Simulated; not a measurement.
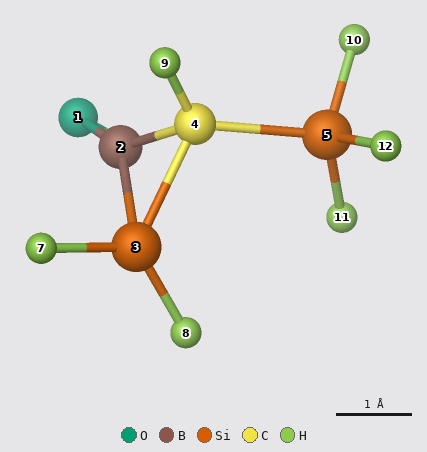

This is the input geometry for a relaxation of CH7BOSi2 (coarse preliminary run). A ball-and-stick model, seen from a free direction.

The start comes from a force field.

Computed with RKS PBE-D4/def2-SVP.

Input file:
```yaml
crystal:
  periodic: [false, false, false]
  atoms:
    - {symbol: O, position_ang: [-1.962300, 1.399100, 0.878200]}
    - {symbol: B, position_ang: [-0.996000, 0.404500, 0.735000]}
    - {symbol: Si, position_ang: [-0.466300, -1.549200, 0.539900]}
    - {symbol: C, position_ang: [0.585900, -0.033300, 0.616600]}
    - {symbol: Si, position_ang: [1.277500, 0.416700, -1.036600]}
    - {symbol: H, position_ang: [-2.231100, 1.708000, -0.067800]}
    - {symbol: H, position_ang: [-0.779300, -2.201100, 1.821300]}
    - {symbol: H, position_ang: [-0.920100, -1.990300, -0.748600]}
    - {symbol: H, position_ang: [1.113500, 0.132400, 1.583000]}
    - {symbol: H, position_ang: [1.641100, 1.849600, -0.971600]}
    - {symbol: H, position_ang: [0.311700, 0.185300, -2.092500]}
    - {symbol: H, position_ang: [2.502300, -0.376900, -1.223000]}
basis:
  gaussian: {orbitals: def2-SVP}
hamiltonian: {xc: pbe, dispersion: d4}
relax: {f_tol: 0.03, max_steps: 200}
```

**Where does the relaxation end?**

After 13 accepted moves (15 points after the start) the energy has fallen by 157.2 kJ/mol. The largest force component goes from 2.2 to 0.0071 eV/Å. The line search rejected the trial steps at points 9, 14 of the run, counted from 0. The forces were under the threshold at step 10 (counted from 0), but the run went on from there. H6 moves most after the best rigid fit: 0.95 Å. Largest moves by element: H 0.95 Å, O 0.34 Å, Si 0.34 Å, B 0.22 Å, C 0.21 Å. Among the contacts that change: Si3–C4 1.847 → 1.954 Å, B2–C4 1.646 → 1.541 Å, Si3–H8 1.436 → 1.502 Å, B2–Si3 2.034 → 1.969 Å. Bond angles that change, for instance: B2–Si3–H8 107.4° → 127.1°, B2–Si3–H7 106.7° → 120.7°, Si5–C4–H9 124.3° → 110.7°. Among other motions, torsion angles change about O1–B2 by about 85°.

Final geometry:

```xyz
12

O    -1.7654    1.6498    0.7666
B    -1.0462    0.5264    0.5599
Si   -0.7650   -1.4194    0.4593
C     0.4387    0.1141    0.5885
Si    1.3841    0.3899   -1.0149
H    -2.7257    1.4855    0.7171
H    -0.8674   -2.2752    1.6905
H    -0.5785   -2.2461   -0.7810
H     1.0828    0.3271    1.4657
H     1.8840    1.8074   -1.1238
H     0.4711    0.1255   -2.1842
H     2.5644   -0.5403   -1.1099
```

After the run, drawn alike:

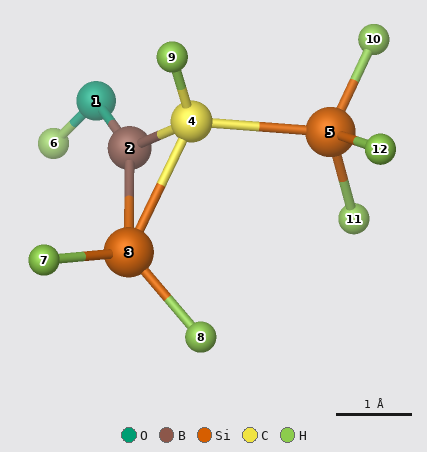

The run behind this (12 atoms in its input) took 24 s (wall time) on 4 threads of Arm Neoverse V1. The command was `dft run in.yaml --threads 4 --pin off --events-out ev --progress --plain --max-ram 10444MiB`. The host was shared with other jobs. The program was a development build.
